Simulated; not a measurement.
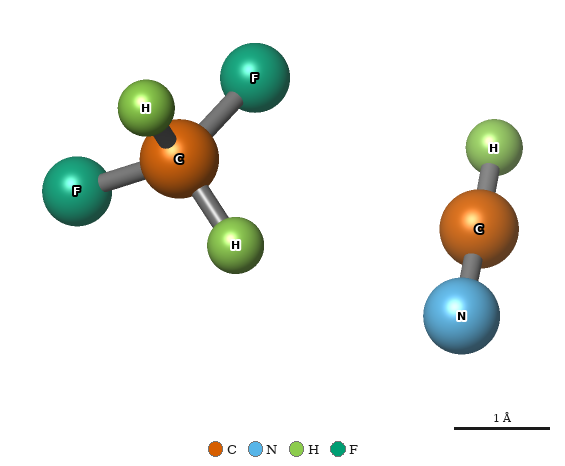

This is the input geometry for a relaxation of C2H3F2N. Style: ball-and-stick. Shown at a tilt.

These are results of RKS PBE0-D4/def2-TZVP, not measurements.

Input file:
```yaml
crystal:
  periodic: [false, false, false]
  atoms:
    - {symbol: C, position_ang: [-0.278409, 0.092798, -2.123835]}
    - {symbol: N, position_ang: [0.585017, -0.691630, -2.079763]}
    - {symbol: H, position_ang: [-1.082520, 0.823560, -2.150914]}
    - {symbol: F, position_ang: [-0.567079, -0.861732, 2.025103]}
    - {symbol: C, position_ang: [0.223757, -0.056228, 1.269061]}
    - {symbol: F, position_ang: [-0.561599, 0.869045, 0.630801]}
    - {symbol: H, position_ang: [0.934895, 0.488321, 1.933518]}
    - {symbol: H, position_ang: [0.745938, -0.664134, 0.496130]}
basis:
  gaussian: {orbitals: def2-TZVP}
hamiltonian: {xc: pbe0, dispersion: d4}
relax: {f_tol: 0.005, max_steps: 200}
```

Launched with:
```bash
dft run in.yaml --threads 4 --pin off --events-out ev --progress --plain --max-ram 9574MiB
```

Where does the relaxation end?

The atom that moves furthest after the best rigid fit is F6 (0.18 Å). Largest moves by element: F 0.18 Å, H 0.17 Å, N 0.09 Å, C 0.07 Å. Near-neighbour distances that change, for instance: C5–H7 1.115 → 1.093 Å, C1–N2 1.167 → 1.146 Å, C5–H8 1.113 → 1.092 Å, C1–H3 1.087 → 1.069 Å. The energy falls by 0.062 eV in 16 geometry steps. The largest force component goes from 1.9 to 0.00068 eV/Å. Cost: 17 s on 4 threads of Intel Xeon 6975P-C, with other jobs on the host.

Final geometry:

```xyz
8

C    -0.3127    0.0390   -2.1544
N     0.5680   -0.6936   -2.1727
H    -1.1327    0.7237   -2.1217
F    -0.6360   -0.8651    1.8657
C     0.2531   -0.0258    1.2920
F    -0.4382    0.9809    0.6960
H     0.8865    0.4065    2.0707
H     0.8120   -0.5656    0.5245
```

After the run, drawn alike:

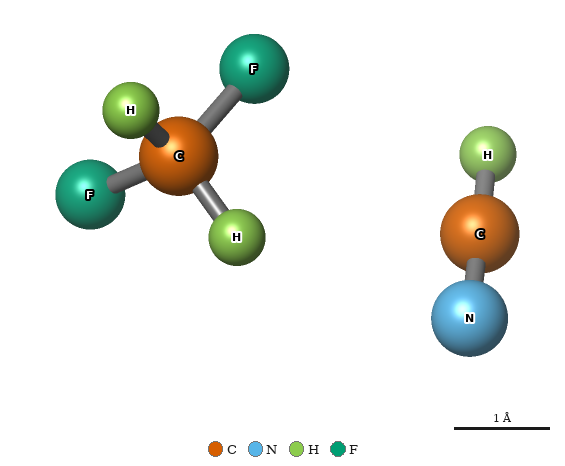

Limits of the set-up: the start holds two separate molecules, 2.6 Å apart at their closest, whose relative position is a soft coordinate.
